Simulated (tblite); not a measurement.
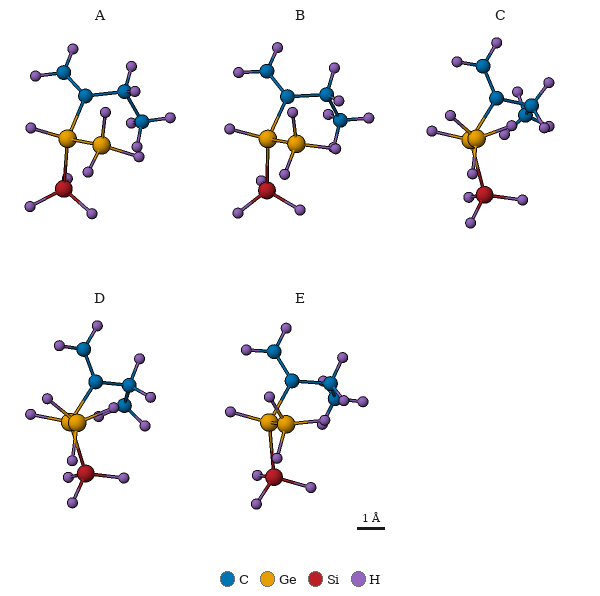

5 geometries from one relaxation of C$_{4}$H$_{14}$Ge$_{2}$Si, in shuffled order. The picture is a ball-and-stick view, seen from a free direction.

These are results of GFN2-xTB geometry optimisation, gas phase in tblite, not measurements. 

Question: Order the frames from highest to lowest energy.

Answer: D, C, E, B, A. They are steps 0, 47, 145, 195, 256, at +0.599 eV, +0.078 eV, +0.042 eV, +0.024 eV relative to the last. An H atom moves most after the best rigid fit: 2.26 Å. Largest moves by element: H 2.26 Å, C 1.32 Å, Ge 1.01 Å, Si 0.90 Å. Near-neighbour distances that change, for instance: Ge–Si 2.286 → 2.359 Å, Ge–H 1.561 → 1.504 Å, C–Ge 1.921 → 1.977 Å, C–H 1.131 → 1.089 Å. Bond angles that change, for instance: Ge–Ge–H 105.4° → 115.3°, H–Ge–H 112.3° → 102.9°, H–Ge–H 110.6° → 103.4°. Among other motions, groups turn about C–Ge by about 70°, Ge–Si by about 65°, C–C by about 55°. After 256 geometry steps the energy has fallen by 0.599 eV. Cost: 2.6 s on 1 thread of Arm Neoverse V1, on a shared host.
